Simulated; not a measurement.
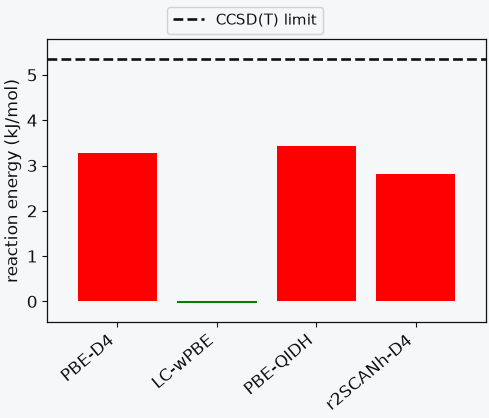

Electronic reaction energy of CH₁₀BNSi₂ (BN(C)[SiH2][SiH3]) + GeNH₅ ([NH2][GeH3]) → BGeNH₆ (B[NH][GeH3]) + CH₉NSi₂ (CN[SiH2][SiH3]) (SMILES in brackets) at several levels (functionals in def2-TZVPP unless a basis is named), isolated molecules at PBE0-D4 triple-zeta geometries, minima by their frequencies, no zero-point or thermal terms. The line is frozen-core CCSD(T) at the basis limit (MP2 extrapolated from triple and quadruple zeta, plus CCSD(T) less MP2 in a smaller set). PBE-QIDH holds a correlation term that converges slowly with the basis, so part of the distance to the limit is basis error. No dispersion term is added to LC-wPBE and PBE-QIDH.

Q: What range do the values span, the line included?

A: From 0.0 kJ/mol (LC-wPBE) to 5.4 kJ/mol (CCSD(T) limit).

Q: Give the values.

A:
```tsv
level	kJ/mol	less CCSD(T) limit
PBE-D4	3.3	−2.1
LC-wPBE	0.0	−5.4
PBE-QIDH	3.4	−1.9
r2SCANh-D4	2.8	−2.5
CCSD(T) limit	5.4	0.0
```

Caveats: no scalar relativity up to krypton; outer-core shells are correlated without core-valence functions, which makes the correlated values less sure; one conformer of each flexible molecule.
